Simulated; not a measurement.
# Calculations on BH₄OF

### Relaxation

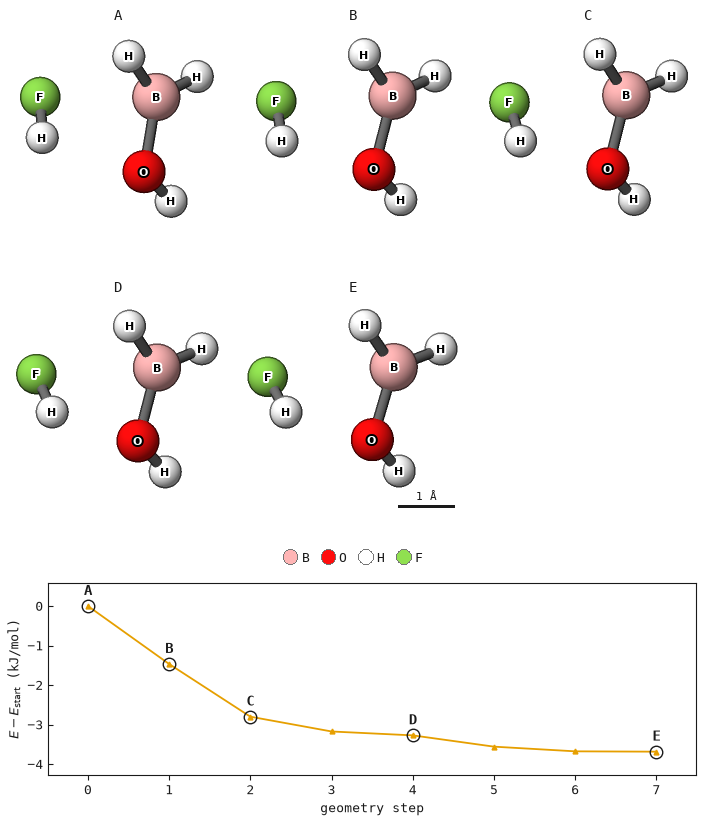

Frames of a relaxation of BH4OF, marked on the history of the run. The picture is a ball-and-stick view, seen at a tilt.

The run was meant to prepare an end point of a later path (reaction) calculation, from a guessed geometry; whether the relaxed structure still is that end point isn't judged here.

All numbers below come from RKS PBE-D4/def2-SVP. Set-up: no spin polarisation; force threshold 0.03 eV/Å; at most 50 steps.

**What happens along the run?**

The energy falls by 3.68 kJ/mol in 7 geometry steps. Largest force component: 0.64 eV/Å at the start, 0.012 eV/Å at the end. The atom that moves furthest after the best rigid fit is the F atom (0.20 Å). By element the largest moves are F 0.20 Å, H 0.20 Å, O 0.17 Å, B 0.06 Å. Some distances before and after: B–O 1.389 → 1.375 Å, F–H 0.932 → 0.945 Å. The run took 10 s on 1 thread of Arm Neoverse V2 (shared host), peak memory 0.12 GiB. From step 0 to 1: O and H atoms move most (0.12 Å), energy −1.47 kJ/mol. From step 1 to 2: an H atom moves most (0.07 Å), energy −1.33 kJ/mol. From step 2 to 4: the F atom moves most (0.06 Å), energy −0.47 kJ/mol. From step 4 to 7: an H atom moves most (0.09 Å), energy −0.41 kJ/mol.

```csv
step,"E − E(0), kJ/mol","largest force component, eV/Å"
0,0.00,0.6438
1,-1.47,0.4435
2,-2.80,0.2987
3,-3.17,0.2840
4,-3.27,0.3237
5,-3.56,0.0934
6,-3.68,0.0579
7,-3.68,0.0120
```

Limits of the set-up: the start holds two separate molecules, 2.2 Å apart at their closest, whose relative position is a soft coordinate.

### Relaxation

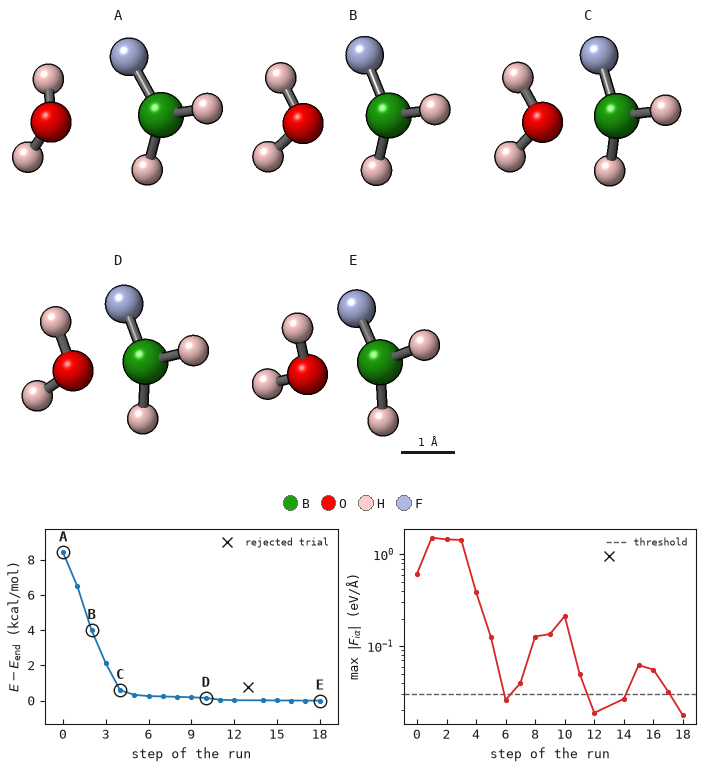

Frames of a relaxation of BH4OF, marked on the history of the run. Style: ball-and-stick. Shown at a tilt.

The run was meant to prepare an end point of a later path (reaction) calculation, from a guessed geometry; whether the relaxed structure still is that end point isn't judged here.

Method: RKS PBE-D4/def2-SVP. (no spin polarisation; force threshold 0.03 eV/Å; at most 50 steps)

Describe the path.

The atom that moves furthest after the best rigid fit is an H atom (0.65 Å). Largest moves by element: H 0.65 Å, O 0.57 Å, B 0.34 Å, F 0.32 Å. Some distances before and after: B–O 2.597 → 1.742 Å, B–F 1.335 → 1.384 Å, B–H 1.216 → 1.228 Å, H–O 0.991 → 0.981 Å. Bond angles that change, for instance: H–B–H 124.6° → 119.6°, H–O–H 102.1° → 104.8°, H–B–F 117.9° → 115.4°. The energy falls by 8.41 kcal/mol in 17 accepted moves (18 points after the start). Largest force component: 0.62 eV/Å at the start, 0.018 eV/Å at the end. The line search rejected the trial step at point 13 of the run, counted from 0. The forces were under the threshold at step 6 (counted from 0), but the run went on from there. Cost: 24 s on 1 thread of Arm Neoverse V2, with other jobs on the host, peak memory 0.12 GiB. From step 0 to 2: the O atom moves most (0.38 Å), energy −4.41 kcal/mol. From step 2 to 4: B and H atoms move most (0.15 Å), energy −3.41 kcal/mol. From step 4 to 10: an H atom moves most (0.24 Å), energy −0.44 kcal/mol. From step 10 to 18: an H atom moves most (0.31 Å), energy −0.16 kcal/mol.

### Path

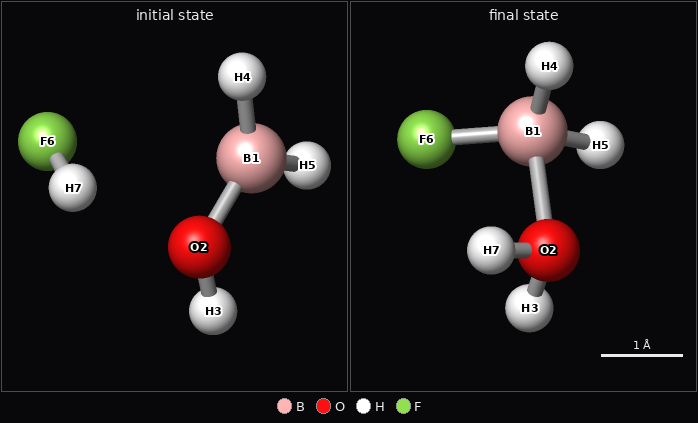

The two relaxed end points of a path for BH4OF. Style: ball-and-stick. Shown face on.

Theory: RKS PBE-D4/def2-SVP.

Run with 7 movable images; climbing image; force threshold 0.03 eV/Å; iteration limit 60.

Start:
```xyz
7

B    -0.0635   -0.2700    0.0875
O    -0.0359   -0.2844    1.4621
H    -0.9263   -0.3971    1.8455
H     1.0148   -0.1950   -0.4617
H    -1.1209   -0.3924   -0.5025
F     0.0890    2.3058    0.8343
H     0.2562    1.5553    1.3830
```

End:
```xyz
7

B    -0.0929    0.3675   -0.0789
O    -0.0442   -0.1266    1.5904
H    -0.9123    0.1288    1.9678
H     1.0610    0.1098   -0.4091
H    -1.0112   -0.3412   -0.4809
F    -0.3898    1.7142    0.0357
H     0.6030    0.4697    2.0232
```

Q: Predict the minimum-energy path and its barrier.

A: Forward barrier 0.25 eV, backward barrier 0.70 eV, with image 3 at the top; the reaction energy is −0.45 eV. Breaking: F6–H7 (0.94 → 1.10 at the top → 2.55 Å). Forming: B1–F6 (2.69 → 1.70 at the top → 1.38 Å), O2–H7 (1.86 → 1.34 at the top → 0.98 Å). The band converged in 12 iterations. The largest component of the band force went from 6.5 to 0.017 eV/Å. The climbing image converged on the top of the path. Its vibrational analysis gives one imaginary mode (625i cm⁻¹), as a transition state must have.

Energies of the converged images:

```tsv
image	path (Å)	E (eV)
0	0.00	0.000
1	0.34	0.018
2	0.68	0.114
3	1.02	0.253
4	1.38	-0.110
5	1.74	-0.400
6	2.10	-0.439
7	2.46	-0.445
8	2.82	-0.448
```

The geometry at the top of the path:

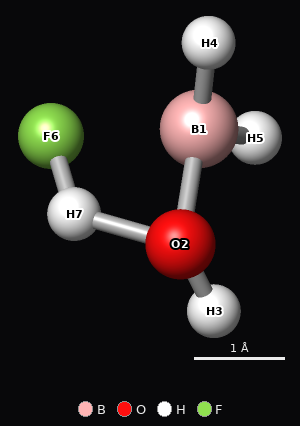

The run took 91 s on 1 thread of Arm Neoverse V2, on a shared host, peak memory 0.1 GiB.
